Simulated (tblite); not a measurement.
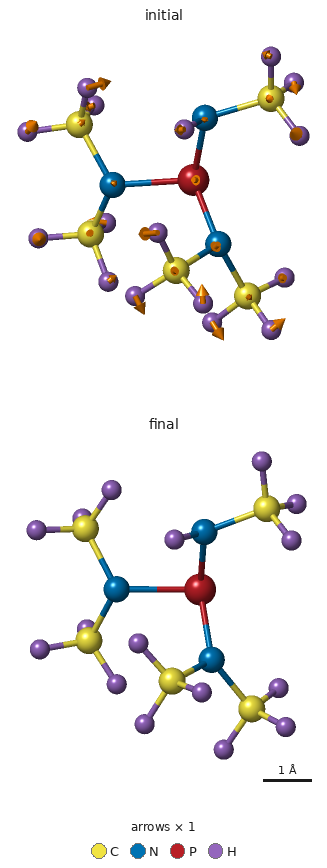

The structure of C₅H₁₆N₃P before (top) and after (bottom) a relaxation, at one scale. The orange arrows give the displacements, at their true length.

A ball-and-stick model, seen at a tilt.

Method: GFN2-xTB geometry optimisation, gas phase in tblite. 

Describe what moved and what it gained.

After 106 geometry steps the energy has fallen by 13.5 kcal/mol. The largest move after the best rigid fit is that of an H atom, 0.70 Å. By element the largest moves are H 0.70 Å, N 0.30 Å, P 0.23 Å, C 0.19 Å. Among the contacts that change: N–P 1.699 → 1.741 Å, C–N 1.469 → 1.442 Å, N–P 1.681 → 1.706 Å, H–N 1.035 → 1.016 Å. Among the angles between lasting bonds that change: N–P–N 105.0° → 93.6°, N–P–N 108.4° → 98.8°, P–N–H 108.1° → 114.1°. Groups turn about C–N by about 25°, C–N by about 20°.
